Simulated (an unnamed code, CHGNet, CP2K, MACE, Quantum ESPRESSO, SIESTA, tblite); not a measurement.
**Running fluorite-type CdF2, an end member of the CaF2–CdF2 series (96 atoms) with tblite**

Wanted: tblite inputs and outputs for fluorite-type CdF2, an end member of the CaF2–CdF2 series (96 atoms), checked against a plane-wave reference.

Method: the method is named at each step, in tblite 0.8.0.

## (1) The starting structure

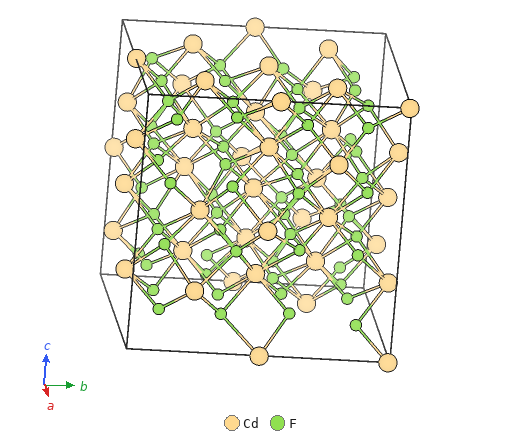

The starting structure, seen slightly off an axis (cadmium orange, fluorine green). Some periodic images of atoms are drawn too.

The cell holds 96 atoms: 32 Cd and 64 F. Its edges and angles: a = 10.780 Å, b = 10.780 Å, c = 10.780 Å, α = 90.0°, β = 90.0°, γ = 90.0°. It derives from CaF2 (fluorite-type), repeated 2×2×2. Fluorite-type CaF2, 2 x 2 x 2 conventional cells, 32 of 32 Ca sites given to Cd at random (x = 1.000), lattice by Vegard's rule (a = 5.39 Å); every coordinate displaced by a Gaussian of 0.09 Å. Then every atom was moved at random, 0.03 Å r.m.s. a Cartesian component.

The yardstick, on the same geometry:

- method: Kohn-Sham DFT, PBE, PAW, plane waves (unnamed code); cutoff 420 eV, Γ point, fermi-dirac smearing of 0.05 eV; PAW set soft_2
- r.m.s. force component: 0.9946 eV/Å
- longest force: 5.518 eV/Å
- pressure: 9.47 GPa
- gap (highest filled to lowest empty level): 2.107 eV
- SCF cycles: 9
- time: 15 s on 8 threads of Arm Neoverse V2, shared host
- CPU time: 1.9 min

## (2) GFN1-xTB

Method: GFN1-xTB tight binding, diagonalisation.

File run.py:

```python
import numpy as np
from ase.io import read
from tblite.ase import TBLite

atoms = read("structure.xyz")
atoms.calc = TBLite(method="GFN1-xTB", electronic_temperature=580, accuracy=1.0, max_iterations=250, mixer_damping=0.4, verbosity=1)
energy = atoms.get_potential_energy()
forces = atoms.get_forces()
print(f"energy {energy:.6f} eV")
print("forces (eV/A)")
for i, (a, f) in enumerate(zip(atoms, forces)):
    print(f"{i:4d} {a.symbol:2s} {f[0]:10.5f} {f[1]:10.5f} {f[2]:10.5f}")
stress = -atoms.get_stress(voigt=False) * 160.21766
print("stress (GPa, compression positive)")
for row in stress:
    print(" ".join(f"{x:10.4f}" for x in row))
print("charges (e)")
print(np.array2string(atoms.get_charges(), precision=4, suppress_small=True, max_line_width=110, threshold=100000))
```

File structure.xyz:

```xyz
96
Lattice="10.78000 0.00000 0.00000 0.00000 10.78000 0.00000 0.00000 0.00000 10.78000" Properties=species:S:1:pos:R:3 pbc="T T T"
Cd 10.73171 10.70993 10.75639
F 1.27042 1.33888 1.30664
F 3.95022 4.04638 3.98353
Cd 10.71446 2.58095 2.56812
F 1.47395 4.06956 4.03927
F 3.93556 1.36345 1.61732
Cd 2.68487 0.03741 2.63797
F 4.21972 1.44053 3.86377
F 1.32033 4.11106 1.41682
Cd 2.72788 2.62439 10.69710
F 3.92931 3.82485 1.34966
F 1.21631 1.22418 4.09090
Cd 0.05562 0.10381 5.39496
F 1.41229 1.37240 6.76078
F 3.83876 3.92457 9.52639
Cd 0.04484 2.64584 8.21382
F 1.26018 3.97739 9.43886
F 4.01264 1.21652 6.77448
Cd 2.72583 0.15146 8.09492
F 4.12227 1.30039 9.47573
F 1.40334 4.03603 6.67735
Cd 2.64983 2.71839 5.48271
F 3.98008 4.06632 6.79345
F 1.29511 1.18257 9.59345
Cd 0.02544 5.43129 10.76793
F 1.44571 6.80466 1.34319
F 3.90398 9.44468 4.11160
Cd 0.12181 8.00976 2.84366
F 1.32928 9.37698 3.85320
F 3.95507 6.55154 1.34782
Cd 2.65943 5.47365 2.61469
F 3.95012 6.79312 4.07667
F 1.37111 9.56887 1.20898
Cd 2.78113 8.16208 0.02350
F 3.94203 9.34130 1.22342
F 1.23064 6.96151 3.99550
Cd 0.02566 5.34009 5.27735
F 1.49486 6.70063 6.67670
F 4.04013 9.23609 9.47217
Cd 10.76383 8.01267 8.22234
F 1.42285 9.46484 9.28201
F 4.16173 6.87656 6.65643
Cd 2.67851 5.41965 7.95833
F 4.01275 6.88357 9.39596
F 1.47384 9.53221 6.66603
Cd 2.66676 8.15302 5.30009
F 4.00078 9.49869 6.88734
F 1.19949 6.57483 9.41892
Cd 5.37825 0.05196 10.72200
F 6.73825 1.37704 1.37564
F 9.40070 4.30068 3.95885
Cd 5.32791 2.61889 2.70643
F 6.68554 3.90484 4.05921
F 9.43757 1.33909 1.36248
Cd 8.00900 10.77968 2.56402
F 9.25970 1.36755 4.05867
[... 36 atom lines left out ...]
F 6.75313 9.50483 6.57666
Cd 8.14073 8.09179 5.23606
F 9.33634 9.44792 6.70225
F 6.83959 6.68252 9.40339
```

Started as:

```
$ OMP_NUM_THREADS=1 python run.py > output.txt
```

The log of the run:

```text
------------------------------------------------------------
  cycle        total energy    energy error   density error
------------------------------------------------------------
      1     -304.9451100143  -3.0457364E+02   8.7568188E-01
      2     -186.5886152765   1.1835649E+02   1.1141644E+00
      3     -343.0976445241  -1.5650903E+02   3.7719490E-01
      4     -353.1463285831  -1.0048684E+01   1.3070352E-01
      5     -353.9628302615  -8.1650168E-01   9.4609437E-02
      6     -354.5197316522  -5.5690139E-01   6.0879753E-02
      7     -354.5213434203  -1.6117681E-03   5.3871388E-02
      8     -354.6202561341  -9.8912714E-02   3.9855326E-02
      9     -354.6059709283   1.4285206E-02   3.9037103E-02
     10     -354.6568350601  -5.0864132E-02   3.1333015E-02
     11     -354.6890060667  -3.2171007E-02   2.5117042E-02
     12     -354.7184801061  -2.9474039E-02   1.7091460E-02
     13     -354.7204423734  -1.9622673E-03   1.5667292E-02
     14     -354.7398211976  -1.9378824E-02   7.3979555E-03
     15     -354.7418814810  -2.0602834E-03   5.2970936E-03
     16     -354.7429292254  -1.0477445E-03   3.3233629E-03
     17     -354.7435477207  -6.1849522E-04   1.6732043E-03
     18     -354.7433739531   1.7376758E-04   2.1361306E-03
     19     -354.7436629611  -2.8900805E-04   9.1471013E-04
     20     -354.7436561423   6.8188697E-06   9.9583565E-04
     21     -354.7437014221  -4.5279835E-05   6.0406644E-04
     22     -354.7437226348  -2.1212729E-05   2.0844128E-04
     23     -354.7437233539  -7.1912024E-07   1.7861099E-04
     24     -354.7437247376  -1.3836857E-06   9.4626738E-05
     25     -354.7437249415  -2.0388671E-07   7.3867146E-05
     26     -354.7437251892  -2.4768144E-07   4.8013943E-05
     27     -354.7437253211  -1.3193250E-07   2.4506915E-05
     28     -354.7437253588  -3.7648817E-08   1.0278654E-05
------------------------------------------------------------
energy -9653.068450 eV
forces (eV/A)
   0 Cd    0.03491    0.09343    0.00303
   1 F     0.13353    0.18513    0.22464
   2 F     0.32857    0.10503    0.13746
   3 Cd    0.17894    0.26841    0.26780
   4 F    -0.38240   -0.04320   -0.03584
   5 F     0.07633   -0.32700   -1.06917
   6 Cd   -0.22420   -0.18923    0.15758
   7 F    -0.63287   -0.34653    1.18779
   8 F    -0.08440   -0.07200   -0.14718
   9 Cd   -0.24915    0.02047    0.26344
  10 F     0.24230    0.32062    0.04193
  11 F     0.31934    0.33836   -0.24530
  12 Cd   -0.35349   -0.39093    0.19320
  13 F    -0.14727    0.08892    0.17456
  14 F     0.45132    0.36490   -0.35797
  15 Cd   -0.04294   -0.02355   -0.19610
  16 F     0.08918   -0.04934   -0.01269
  17 F     0.09246    0.49357   -0.24147
  18 Cd   -0.21274   -0.34301    0.14340
  19 F    -0.11171   -0.04224    0.00224
  20 F    -0.21622    0.03001    0.18409
  21 Cd    0.15125   -0.08762   -0.38215
  22 F     0.11224   -0.14782    0.02431
  23 F     0.11774    0.26179   -0.33582
[...]
88 F     0.28872   -0.23797   -0.23045
  89 F     0.21746    0.02175    0.52189
  90 Cd   -0.09167   -0.24137   -0.23903
  91 F     0.03875   -0.45634   -0.03013
  92 F    -0.11268   -0.48430    0.44943
  93 Cd   -0.25234   -0.00208    0.47432
  94 F     0.23885   -0.12435    0.17523
  95 F    -0.31847    0.14822   -0.05673
stress (GPa, compression positive)
    8.3891     0.0922    -0.1509
    0.0922     8.5040    -0.1472
   -0.1509    -0.1472     8.3348
charges (e)
[ 0.29   -0.1342 -0.1381  0.2524 -0.1353 -0.1271  0.2754 -0.1316 -0.1332  0.2701 -0.1366 -0.13    0.2492
 -0.1276 -0.1428  0.2635 -0.1332 -0.1322  0.2868 -0.1298 -0.131   0.2591 -0.1229 -0.1341  0.2572 -0.1358
 -0.1359  0.2892 -0.1318 -0.1256  0.2692 -0.1379 -0.1418  0.2862 -0.1324 -0.1259  0.2594 -0.1338 -0.1329
  0.2521 -0.1401 -0.1319  0.2484 -0.1333 -0.1395  0.2741 -0.1334 -0.1293  0.2691 -0.1363 -0.1281  0.2973
 -0.1244 -0.1287  0.2581 -0.1302 -0.1402  0.2908 -0.1333 -0.136   0.2674 -0.1284 -0.1305  0.2784 -0.1387
 -0.1401  0.2505 -0.1356 -0.1206  0.2505 -0.1337 -0.1324  0.2217 -0.1207 -0.1307  0.2413 -0.1322 -0.1466
  0.281  -0.1265 -0.1296  0.2726 -0.1436 -0.1355  0.2372 -0.1407 -0.128   0.2578 -0.1298 -0.1304  0.2245
 -0.1144 -0.1289  0.297  -0.1386 -0.1231]
```

Banners, paths, timers and routine set-up lines are dropped from the logs unmarked, and long logs keep their key lines alone; longer cuts are marked.

Compared with the plane-wave run:

- r.m.s. force component: 0.3016 eV/Å
- r.m.s. difference of force components: 710.3 meV/Å
- longest difference of force vectors: 4232 meV/Å
- force difference over r.m.s. force: 71.41 %
- slope of forces against the reference's: 0.291
- correlation of force components: 0.9596
- pressure: 8.409 GPa
- pressure difference: -1.06 GPa

Length of the force difference by element (eV/Å):

| element | atoms | mean | most |
| --- | --- | --- | --- |
| Cd | 32 | 1.3 | 4.2 |
| F | 64 | 0.91 | 3.5 |

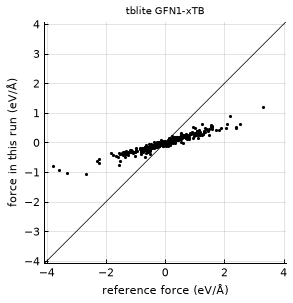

Force components against those of the reference; the line marks equality.

Local excerpt of 9 atoms (numbers count through the whole input) about Cd94, picked at random; x, y, z are measured from there.

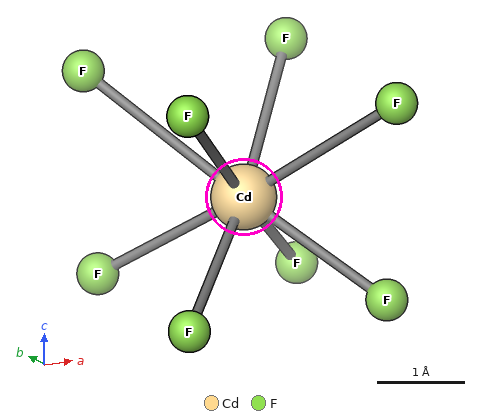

The atoms of the table, within 2.4 Å (arrows a, b, c point along x, y, z); some may hide others; the central atom is ringed.

| atom | x | y | z | distance (Å) | bonds | Mulliken charge (e) | Fx | Fy | Fz (eV/Å) |
| --- | --- | --- | --- | --- | --- | --- | --- | --- | --- |
| Cd94 | 0.00 | 0.00 | 0.00 | 0.00 | 8 | 0.30 | -0.25 | 0.00 | 0.47 |
| F80 | 1.26 | -1.22 | -1.09 | 2.07 | 4 | -0.13 | 0.14 | -0.41 | -0.49 |
| F75 | 1.25 | 1.18 | -1.18 | 2.08 | 4 | -0.13 | 0.44 | 0.63 | -0.33 |
| F77 | -1.22 | 1.37 | -1.09 | 2.14 | 4 | -0.13 | -0.48 | 0.11 | -0.37 |
| F84 | -1.33 | -1.33 | -1.17 | 2.22 | 4 | -0.14 | -0.26 | -0.16 | -0.03 |
| F86 | -1.32 | -1.25 | 1.38 | 2.28 | 4 | -0.14 | -0.06 | -0.19 | 0.31 |
| F95 | 1.20 | 1.36 | 1.47 | 2.33 | 4 | -0.14 | 0.24 | -0.12 | 0.18 |
| F90 | 1.27 | -1.45 | 1.31 | 2.33 | 4 | -0.13 | 0.22 | 0.02 | 0.52 |
| F93 | -1.39 | 1.41 | 1.34 | 2.39 | 4 | -0.13 | -0.11 | -0.48 | 0.45 |

Atoms are counted from 1 here, from 0 in the log.

Forces lie 71 % from the reference's.

Further runs of this program without a result: tblite GFN2-xTB (not converged).

## (3) Results

```
force difference from the reference : tblite GFN1-xTB, 71 %
```

In words: Tight binding differs by 71 % (tblite GFN1-xTB); it is another model, with fitted parameters of its own, and the xTB methods hold dispersion. Periodic xTB results under one method name differ between programs and library versions. The reference's pressure of 9.5 GPa belongs to a cell and atoms that aren't relaxed at this level. The electronic-structure runs sample only Γ, in a cell whose shortest periodic width is 11 Å.

[Also dropped from logs without a mark: logging warnings of Python, and SIESTA's first energy breakdown and zero terms.]

[Logs are printed without paths, hosts, clocks, repeated set-up lines and the standing remarks that a program may print on its own settings, such as how far it seeks lower states.]

[Hosts, paths, dates, database ids (printed as entryN), source tags and the programs' standing remarks are cut or masked in the printed files.]

[This study's Quantum ESPRESSO runs used version 7.5.]
